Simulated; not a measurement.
# BeS (CsCl type): independent-particle optics

How does BeS (CsCl type) absorb light if electrons and holes don't interact? The runs, in order: optics with PBE on 6×6×6; optics with r2SCAN on 6×6×6.

Program: an electronic-structure code. Level of theory: plane waves, PAW; no local fields, no excitons. These are calculated values, not measurements.

## Step 1: The starting structure

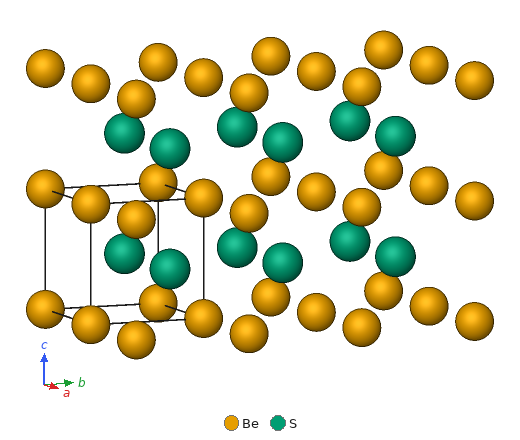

Start, viewed slightly off an axis; beryllium amber, sulfur teal. 2×3×2 cells are drawn. Atoms on the faces are drawn again on the opposite ones.

Structure file:

```
Be S
1.0
     2.94139    0.00000    0.00000
     0.00000    2.94139    0.00000
     0.00000    0.00000    2.94139
Be S
1 1
Direct
  0.00000 0.00000 0.00000
  0.50000 0.50000 0.50000
```

The cell was relaxed beforehand with r2SCAN; those runs aren't shown.

## Step 2: Optics, PBE

Contents of input.yaml:

```yaml
crystal:
  lattice:
    - [2.9413850405, 0.0, 0.0]
    - [0.0, 2.9413850405, 0.0]
    - [0.0, 0.0, 2.9413850405]
  atoms:
    - { symbol: Be, position: [0.0, 0.0, 0.0] }
    - { symbol: S, position: [0.5, 0.5, 0.5] }
kpoints:
  mp_grid: { grid: [6, 6, 6] }
hamiltonian:
  xc: pbe
scf:
  occupations: { method: fermi_dirac, width: 0.02 }
output:
  optics:
    e_range: [0, 12]
    de: 0.05
    sigma: 0.1
    bands: { spectra_wanted_up_to: 12 }
```

Run with:

```sh
$ dft run input.yaml --threads 4 --pin off --max-ram 3686MiB --backend cpu --events-out ev --progress --plain --runs-dir out
```

Output:

```text
Warning: RAYON_NUM_THREADS=4 ignored (pool sized by the plan → 4); use --threads N
Engine: dft, aarch64-unknown-linux-gnu
Pseudopotentials: kind: paw
Pseudopotential: Be, paw, valence charge 2, recommended cutoff 420 eV (normal), Be.paw
Pseudopotential: S, paw, valence charge 6, recommended cutoff 420 eV (normal), S.paw
Functional definition: PBE
  parameter kappa = 0.804
  parameter beta = 0.06672455060314922
  exchange = pbe_x(kappa = kappa, mu = beta*pi^2/3)
  correlation = pbe_c(beta = beta)
Crystal: 2 atoms, lattice volume = 25.448 Å³
Basis set: ecut = 420 eV, 485 PW (Γ)
Bands: 8, of which v1, the nominal top of the filled ones, is band 4 counted from 1 (3 counted from 0)
Symmetry: 48 space group operations
Space group: Pm-3m (ITA 221), of the structure as read, at distance tolerance 2.9e-5 Å
k-points: 20 of 216
Non-local potential: Be, projectors of the file, l = 0: 2, l = 1: 2, l = 2: 1
Non-local potential: S, projectors of the file, l = 0: 2, l = 1: 2, l = 2: 2
PAW form: soft (Blöchl's): semilocal exchange-correlation on the pseudo side does not see the compensation charge
PAW one-centre angular grid: Be, 110 points (default); XC on 64 Gauss nodes
PAW one-centre angular grid: S, 110 points (default); XC on 64 Gauss nodes
Initial density: superposition of atomic densities (neutral atoms: chi_scale 0, normalization atom), corrected by the library's trained network
Initial wavefunctions: pseudopotential atomic-orbital guess
Functional: x = pbe(κ = 0.804, μ = 0.2195149727645171), c = pbe(β = 0.06672455060314922)
SCF iter   1: F=—  HF=-993.945199 eV  |F-HF|=—  |Δ(HF+E_count)|=         —  Δρ=4.39e-3  dr2=8.47e-3  ethr=1.77e-3  ⟨swp⟩=7.0  Hψ=1261  notcnv=0
preconditioner: auto → none  [insulator: Δε(μ)=0.156 eV  Ē_g=11.286 eV  σ=0.020 eV  W_gap=0.62  n_scr=6 (ndim 8)  ℏωp=20.8 eV  f_vac=0.000  D(μ)=2.61/eV (n_scr^D=32)  ε∞_Penn≈4.4]
SCF iter   2: F=—  HF=-993.942349 eV  |F-HF|=—  |Δ(HF+E_count)|=   2.85e-3  Δρ=1.41e-3  dr2=3.61e-4  ethr=1.06e-4  ⟨swp⟩=2.0  Hψ=394  notcnv=0
SCF iter   3: F=—  HF=-993.942299 eV  |F-HF|=—  |Δ(HF+E_count)|=   4.97e-5  Δρ=6.33e-4  dr2=6.93e-5  ethr=4.51e-6  ⟨swp⟩=2.0  Hψ=221  notcnv=0
SCF iter   4: F=—  HF=-993.942304 eV  |F-HF|=—  |Δ(HF+E_count)|=   4.72e-6  Δρ=2.01e-4  dr2=5.97e-6  ethr=8.67e-7  ⟨swp⟩=1.1  Hψ=168  notcnv=0
SCF iter   5: F=—  HF=-993.942305 eV  |F-HF|=—  |Δ(HF+E_count)|=   7.13e-7  Δρ=3.05e-5  dr2=1.47e-7  ethr=7.46e-8  ⟨swp⟩=2.0  Hψ=235  notcnv=0
SCF iter   6: F=—  HF=-993.942305 eV  |F-HF|=—  |Δ(HF+E_count)|=   1.80e-7  Δρ=2.62e-6  dr2=1.26e-9  ethr=1.83e-9  ⟨swp⟩=1.9  Hψ=218  notcnv=0
SCF iter   7: F=-993.942305 eV  HF=-993.942305 eV  |F-HF|=3.41e-13  |Δ(HF+E_count)|=  1.60e-10  Δρ=1.30e-7  dr2=2.71e-12  ethr=1.00e-12  ⟨swp⟩=1.2  Hψ=484  notcnv=0
SCF 1 converged in 7 iterations: F = -993.942305 eV  dr2 = 2.71e-12
NSCF: frozen V_eff on 20 k-points
Optics k sum: 0 of 20 k-points
[...]
output.optics: what the bands over the 13 summed would add to eps1, eps2 and the energy-loss function is held between a lower and an upper bound (8 Lanczos steps). eps1, eps2 and their loss function (loss_summed_bands) are given on every row as the summed bands alone make them. Along an axis, on a row where the two bounds hold the loss function to about 1 % of the greater of itself and 0.5 % of |1/eps|, its cell (loss_completed) is given, with the completed eps1 and eps2 that it is formed of (a cell that is left empty reads nan in the table and null in the record). The two bounds hold it so along every axis on all 240 rows up to 12.000 eV. The run works to bound the rows up to 12.000 eV and no higher ones: a peak of the loss function over that energy may be left empty with no warning. To have the run work for it, set output.optics.bands.spectra_wanted_up_to to a higher energy. perfect_screening_sum, loss_f_sum_n_eff and, beside carriers, perfect_screening_limit are those of loss_summed_bands: over the bounded function the two sums would run over rows that are not all bounded, and lack what the bands left out lay past the top of the energy grid. Bounded is said of the bands left out alone, which are those that the basis at basis.ecutwfc holds: it says nothing of that cutoff, of the k-point mesh, of what the sum inside its cells errs by (eps2_relative_error), of the factors of all_electron_strengths, nor of how far the SCF is converged. The bands left out are taken at the k-points, and what their mean over the points' cells stands off that by is in neither bound: the run's estimate of it, which the test of a row counts in, is 0.22 % of |eps| at the most among the values given; where the mean stood off by over 0.5 % the points' spread read 0.1 to 3 times that
SCF converged after 7 iterations
Free energy (F): -993.942305 eV
Harris-Foulkes:  -993.942305 eV  (|F-HF|=3.41e-13)
Internal energy: -993.939138 eV  (E = F + TS)
E sigma→0 (E₀):  -993.940722 eV
Entropy (-TS):   -0.003166 eV (-1.583 meV/atom)
Fermi energy:    8.705713 eV
--- Per-component energies (eV) ---
  E_band       = 18.993225
  E_kinetic    = 124.170914
  E_local      = -76.728640  (includes V_loc(G=0)·N_el)
  E_nonlocal   = 32.961672
  E_hartree    = 25.870056
  E_xc         = -115.830665
  E_vxc        = -107.044327  (∫ρ·V_xc dr)
  E_paw        = -659.470005  (= ΣΔE_a)
  E_vpaw       = -6.106498  (= ΣTr[D̂ρ^β])
  E_aug_tail   = 0.000001  (compensation charges beyond the density's cutoff)
  E_ewald      = -324.912471
  E_smearing   = -0.003166  (= −TS)
  E_closure    = 0.000000  (closes the sum)
  Σ components = -993.942305   (vs F -993.942305, Δ=0.00e0)
--- Band table (eV; the first three rows and the last of 20) ---
  k-point 0: bands = ["-7.2787", "7.0660", "7.0660", "7.0660", "10.3717", "13.7968", "13.7968", "18.7300"]
  k-point 1: bands = ["-6.9452", "4.6156", "7.3836", "7.3836", "11.1742", "14.2108", "16.0702", "17.4353"]
  k-point 2: bands = ["-6.0903", "1.5740", "8.1933", "8.1933", "11.8658", "15.1640", "15.1640", "15.3466"]
  k-point 19: bands = ["-2.1026", "4.3238", "4.3238", "4.3238", "8.2808", "8.2808", "8.2808", "12.6731"]
```

It took 3.5 s on 4 threads of Arm Neoverse N1, shared host; peak memory 0.41 GiB.

From the head of optics.tsv:

```
# eps2_relative_error = 0.0037
# drude_weight_relative_error = 0.0568
# drude_damping_ev = 0e0
# drude_plasma_energy_squared_ev2(xx yy zz xy xz yz) = 68.746878 68.746878 68.746878 0.000000 0.000000 0.000000
# drude_plasma_energy_ev(xx yy zz) = 8.291374 8.291374 8.291374
# f_sum_n_eff(xx yy zz) = 6.669358 6.669358 6.669358 of n_electrons = 8.000000
# n_bands = 13
# n_bands_set_by = photon_energy
# valid_up_to_ev = 15.331363
```

The dielectric function from optics.tsv (isotropic), one row in 8 (narrow peaks fall between the rows):

```tsv
E (eV)	ε₂ xx	ε₁ xx
0.05	66.50	-27320.00
0.45	26.14	-369.70
0.85	3.36	-97.72
1.25	1.23	-40.51
1.65	0.69	-19.30
2.05	0.49	-8.89
2.45	0.43	-2.68
2.85	0.43	1.83
3.25	0.55	6.27
3.65	3.99	12.53
4.05	9.89	11.47
4.45	13.18	10.88
4.85	17.87	11.28
5.25	24.92	-4.70
5.65	15.43	-7.64
6.05	10.24	-7.54
6.45	7.58	-5.72
6.85	7.55	-3.77
7.25	7.27	-4.92
7.65	6.02	-5.31
8.05	4.82	-5.06
8.45	3.80	-4.66
8.85	3.12	-4.19
9.25	2.63	-3.64
9.65	2.27	-3.39
10.05	1.89	-3.01
10.45	1.59	-2.60
10.85	1.66	-2.19
11.25	1.54	-2.20
11.65	1.28	-2.04
```

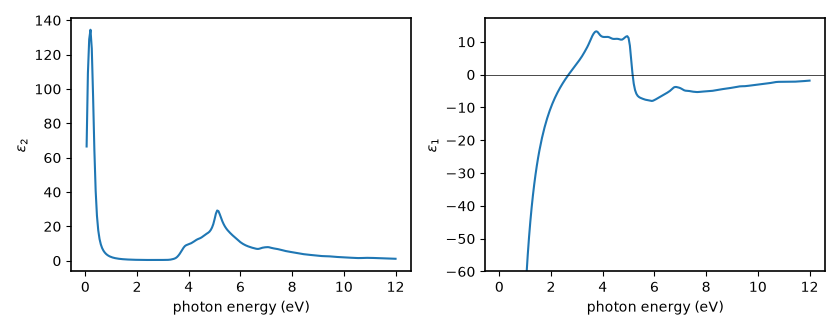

Imaginary (left) and real part (right) of the dielectric function. The free carriers drive ε₁ far below the frame at low energy.

Tallest peaks of ε₂: 134.5 at 0.20 eV, 29.2 at 5.10 eV. The bands are partly filled, so the low end hangs on the mesh and the damping.

## Step 3: Optics, r2SCAN

Changes to input.yaml since step 2:

```diff
@@ -11,3 +11,3 @@
 hamiltonian:
-  xc: pbe
+  xc: r2scan
 scf:
@@ -20 +20,5 @@
     bands: { spectra_wanted_up_to: 12 }
+  write_density: true
+  write_potential: true
+  elf: true
+  volumetric_format: npy
```

Run with:

```sh
$ dft run input.yaml --threads 4 --pin off --max-ram 3686MiB --backend cpu --events-out ev --progress --plain --runs-dir out
```

Output:

```text
Warning: RAYON_NUM_THREADS=4 ignored (pool sized by the plan → 4); use --threads N
Engine: dft, aarch64-unknown-linux-gnu
Pseudopotentials: kind: paw
Pseudopotential: Be, paw, valence charge 2, recommended cutoff 500 eV (meta_gga), Be.paw
Pseudopotential: S, paw, valence charge 6, recommended cutoff 500 eV (meta_gga), S.paw
Functional definition: r2SCAN
  parameter k0 = 0.174
  parameter k1 = 0.065
  parameter a1 = 4.9479
  exchange = r2scan_x(k0 = k0, k1 = k1, a1 = a1)
  correlation = r2scan_c
Crystal: 2 atoms, lattice volume = 25.448 Å³
Basis set: ecut = 500 eV, 619 PW (Γ), exchange–correlation on 96×96×96 points (64 copies of the dense FFT grid, shifted against one another)
Bands: 8, of which v1, the nominal top of the filled ones, is band 4 counted from 1 (3 counted from 0)
Symmetry: 48 space group operations
Space group: Pm-3m (ITA 221), of the structure as read, at distance tolerance 2.9e-5 Å
k-points: 20 of 216
Non-local potential: Be, projectors of the file, l = 0: 2, l = 1: 2, l = 2: 1
Non-local potential: S, projectors of the file, l = 0: 2, l = 1: 2, l = 2: 2
PAW form: soft (Blöchl's): semilocal exchange-correlation on the pseudo side does not see the compensation charge
PAW frozen core: Be, regenerated for the run's functional (the file was generated under x = pbe(κ = 0.804, μ = 0.2195149727645171), c = pbe(β = 0.06672455060314922))
PAW frozen core: S, regenerated for the run's functional (the file was generated under x = pbe(κ = 0.804, μ = 0.2195149727645171), c = pbe(β = 0.06672455060314922))
PAW one-centre angular grid: Be, 302 points (default); XC on 255 of its mesh's 2635 points in the sphere
PAW one-centre angular grid: S, 302 points (default); XC on 160 Gauss nodes
Initial density: superposition of atomic densities (neutral atoms: chi_scale 0, normalization atom), corrected by the library's trained network
Initial wavefunctions: pseudopotential atomic-orbital guess
Functional: x = r2scan, c = r2scan; τ floored in thin density (d = 2e-4 eV/Å³)
SCF iter   1: F=—  HF=-998.110836 eV  |F-HF|=—  |Δ(HF+E_count)|=         —  Δρ=5.22e-3  dr2=3.62e-3  dr2_τ=1.03e-2  ethr=1.77e-3  ⟨swp⟩=7.1  Hψ=1303  notcnv=0
preconditioner: auto → none  [metal: Δε(μ)=0.011 eV  Ē_g=12.223 eV  σ=0.020 eV  W_gap=0.13  n_scr=6 (ndim 8)  ℏωp=20.8 eV  f_vac=0.000  D(μ)=3.43/eV (n_scr^D=56)  sad-step TF]
SCF iter   2: F=—  HF=-998.179948 eV  |F-HF|=—  |Δ(HF+E_count)|=   6.91e-2  Δρ=5.34e-3  dr2=8.20e-3  dr2_τ=2.90e-4  ethr=4.52e-5  ⟨swp⟩=2.0  Hψ=480  notcnv=0
SCF iter   3: F=—  HF=-998.179323 eV  |F-HF|=—  |Δ(HF+E_count)|=   6.25e-4  Δρ=3.05e-3  dr2=1.94e-3  dr2_τ=2.81e-5  ethr=4.52e-5  ⟨swp⟩=2.9  Hψ=304  notcnv=0
SCF iter   4: F=—  HF=-998.180196 eV  |F-HF|=—  |Δ(HF+E_count)|=   8.73e-4  Δρ=1.62e-3  dr2=1.16e-3  dr2_τ=4.08e-5  ethr=2.43e-5  ⟨swp⟩=2.0  Hψ=320  notcnv=0
SCF iter   5: F=—  HF=-998.179991 eV  |F-HF|=—  |Δ(HF+E_count)|=   2.05e-4  Δρ=7.92e-4  dr2=2.75e-4  dr2_τ=2.82e-6  ethr=1.45e-5  ⟨swp⟩=1.1  Hψ=162  notcnv=0
SCF iter   6: F=—  HF=-998.179949 eV  |F-HF|=—  |Δ(HF+E_count)|=   4.21e-5  Δρ=3.60e-4  dr2=5.65e-5  dr2_τ=9.86e-7  ethr=3.43e-6  ⟨swp⟩=1.2  Hψ=170  notcnv=0
SCF iter   7: F=—  HF=-998.179941 eV  |F-HF|=—  |Δ(HF+E_count)|=   7.64e-6  Δρ=1.44e-4  dr2=9.05e-6  dr2_τ=1.98e-7  ethr=7.07e-7  ⟨swp⟩=1.9  Hψ=210  notcnv=0
SCF iter   8: F=—  HF=-998.179942 eV  |F-HF|=—  |Δ(HF+E_count)|=   6.26e-7  Δρ=3.95e-5  dr2=6.77e-7  dr2_τ=1.77e-8  ethr=1.13e-7  ⟨swp⟩=2.0  Hψ=234  notcnv=0
SCF iter   9: F=—  HF=-998.179942 eV  |F-HF|=—  |Δ(HF+E_count)|=   7.27e-7  Δρ=7.03e-6  dr2=2.15e-8  dr2_τ=5.89e-10  ethr=8.46e-9  ⟨swp⟩=2.1  Hψ=241  notcnv=0
SCF iter  10: F=-998.179942 eV  HF=-998.179942 eV  |F-HF|=1.82e-12  |Δ(HF+E_count)|=   2.62e-9  Δρ=9.31e-8  dr2=3.56e-12  dr2_τ=2.97e-14  ethr=1.00e-12  ⟨swp⟩=2.1  Hψ=561  notcnv=0
SCF 1 converged in 10 iterations: F = -998.179942 eV  dr2 = 3.56e-12
NSCF: frozen V_eff on 20 k-points
Optics k sum: 0 of 20 k-points
[...]
output.optics: what the bands over the 13 summed would add to eps1, eps2 and the energy-loss function is held between a lower and an upper bound (9 Lanczos steps). eps1, eps2 and their loss function (loss_summed_bands) are given on every row as the summed bands alone make them. Along an axis, on a row where the two bounds hold the loss function to about 1 % of the greater of itself and 0.5 % of |1/eps|, its cell (loss_completed) is given, with the completed eps1 and eps2 that it is formed of (a cell that is left empty reads nan in the table and null in the record). The two bounds hold it so along every axis on all 240 rows up to 12.000 eV. The run works to bound the rows up to 12.000 eV and no higher ones: a peak of the loss function over that energy may be left empty with no warning. To have the run work for it, set output.optics.bands.spectra_wanted_up_to to a higher energy. perfect_screening_sum, loss_f_sum_n_eff and, beside carriers, perfect_screening_limit are those of loss_summed_bands: over the bounded function the two sums would run over rows that are not all bounded, and lack what the bands left out lay past the top of the energy grid. Bounded is said of the bands left out alone, which are those that the basis at basis.ecutwfc holds: it says nothing of that cutoff, of the k-point mesh, of what the sum inside its cells errs by (eps2_relative_error), of the factors of all_electron_strengths, nor of how far the SCF is converged. The bands left out are taken at the k-points, and what their mean over the points' cells stands off that by is in neither bound: the run's estimate of it, which the test of a row counts in, is 0.29 % of |eps| at the most among the values given; where the mean stood off by over 0.5 % the points' spread read 0.1 to 3 times that
SCF converged after 10 iterations
Free energy (F): -998.179942 eV
Harris-Foulkes:  -998.179942 eV  (|F-HF|=1.82e-12)
Internal energy: -998.176795 eV  (E = F + TS)
E sigma→0 (E₀):  -998.178369 eV
Entropy (-TS):   -0.003148 eV (-1.574 meV/atom)
Fermi energy:    8.825386 eV
--- Per-component energies (eV) ---
  E_band       = 16.691567
  E_kinetic    = 124.444511
  E_local      = -77.019757  (includes V_loc(G=0)·N_el)
  E_nonlocal   = 32.292771
  E_hartree    = 26.647404
  E_xc         = -109.514416
  E_vxc        = -115.955188  (∫ρ·V_xc dr)
  E_paw        = -669.993043  (= ΣΔE_a)
  E_vpaw       = -5.992765  (= ΣTr[D̂ρ^β])
  E_aug_tail   = 0.000001  (compensation charges beyond the density's cutoff)
  E_vtau       = 5.627169  (kinetic-family band-sum trace: ∫τ·v_τ [+ j·A + Jᵃ·Aᵃ] dr)
  E_ewald      = -324.912471
  E_core_change = -0.121794  (= ΣΔE_core)
  E_smearing   = -0.003148  (= −TS)
  E_closure    = 0.000000  (closes the sum)
  Σ components = -998.179942   (vs F -998.179942, Δ=0.00e0)
--- Band table (eV; the first three rows and the last of 20) ---
  k-point 0: bands = ["-8.0888", "6.9760", "6.9760", "6.9760", "10.8645", "14.2228", "14.2228", "19.7780"]
  k-point 1: bands = ["-7.7336", "4.4359", "7.3111", "7.3111", "11.6873", "14.6586", "16.6410", "18.2674"]
  k-point 2: bands = ["-6.8202", "1.2226", "8.1625", "8.1625", "12.4343", "15.7565", "15.7565", "15.8539"]
  k-point 19: bands = ["-2.5517", "4.1044", "4.1044", "4.1044", "8.4336", "8.4336", "8.4336", "13.1625"]
```

Wall time 5.5 s (4 threads of Arm Neoverse N1, shared host); peak memory 0.46 GiB.

From the head of optics.tsv:

```
# eps2_relative_error = 0.0034
# drude_weight_relative_error = 0.0500
# drude_damping_ev = 0e0
# drude_plasma_energy_squared_ev2(xx yy zz xy xz yz) = 69.652102 69.652102 69.652102 0.000000 0.000000 0.000000
# drude_plasma_energy_ev(xx yy zz) = 8.345783 8.345783 8.345783
# f_sum_n_eff(xx yy zz) = 7.105600 7.105600 7.105600 of n_electrons = 8.000000
# n_bands = 13
# n_bands_set_by = photon_energy
# valid_up_to_ev = 16.407928
```

The dielectric function from optics.tsv (isotropic), one row in 6 (narrow peaks fall between the rows):

```tsv
E (eV)	ε₂ xx	ε₁ xx
0.05	64.69	-27694.00
0.35	48.18	-608.36
0.65	5.29	-172.52
0.95	1.81	-76.64
1.25	0.92	-40.93
1.55	0.58	-23.75
1.85	0.43	-14.10
2.15	0.36	-8.05
2.45	0.32	-3.90
2.75	0.32	-0.81
3.05	0.33	1.71
3.35	0.36	3.99
3.65	0.41	6.39
3.95	0.82	9.67
4.25	4.21	14.30
4.55	9.88	13.30
4.85	11.89	12.50
5.15	15.52	13.51
5.45	27.75	9.78
5.75	22.54	-4.71
6.05	16.38	-6.93
6.35	12.45	-7.32
6.65	9.16	-6.78
6.95	7.38	-5.38
7.25	6.90	-3.66
7.55	7.70	-3.91
7.85	6.91	-4.66
8.15	6.16	-4.93
8.45	5.12	-4.92
8.75	4.41	-4.66
9.05	3.73	-4.45
9.35	3.23	-4.08
9.65	2.81	-3.76
9.95	2.46	-3.42
10.25	2.32	-3.18
10.55	2.00	-2.98
10.85	1.76	-2.70
11.15	1.60	-2.42
11.45	1.59	-2.14
11.75	1.59	-2.10
```

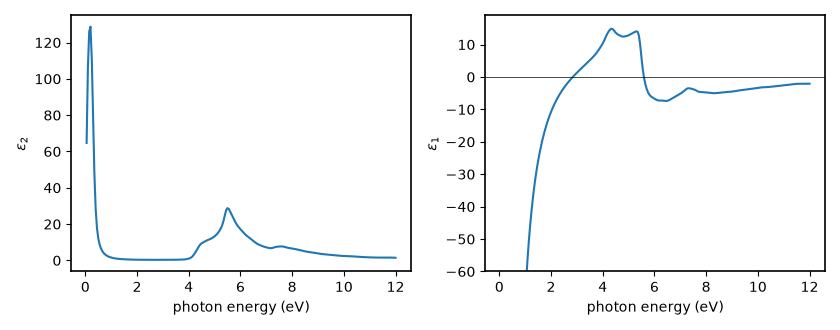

Imaginary (left) and real part (right) of the dielectric function. The free carriers drive ε₁ far below the frame at low energy.

Tallest peaks of ε₂: 128.7 at 0.20 eV, 28.8 at 5.50 eV. The bands are partly filled, so the low end hangs on the mesh and the damping.

## Step 4: The levels side by side

```tsv
level	mesh	tallest peak of ε₂	time
PBE	6×6×6	134.5 at 0.20 eV	3.5 s
r2SCAN	6×6×6	128.7 at 0.20 eV	5.5 s
```

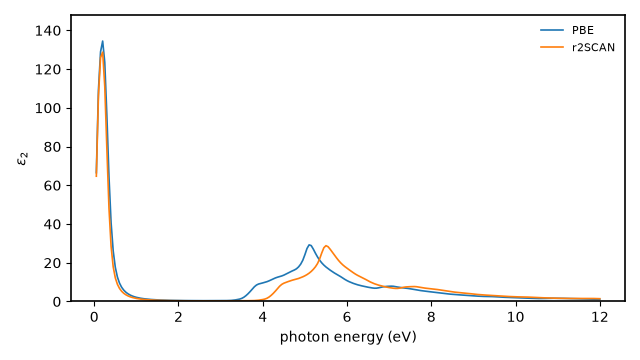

ε₂ by level.

## Step 5: Outcome

| quantity | value |
| --- | --- |
| tallest peak of ε₂, PBE | 134.5 at 0.20 eV |
| tallest peak of ε₂, r2SCAN | 128.7 at 0.20 eV |

In words: The bands overlap (by 1.1 to 1.2 eV on the mesh), so no ε∞ is quoted there; free carriers add a Drude term, which without damping shows in ε₁ alone. For such bands the peaks and the Drude weight on a 6×6×6 mesh aren't converged.
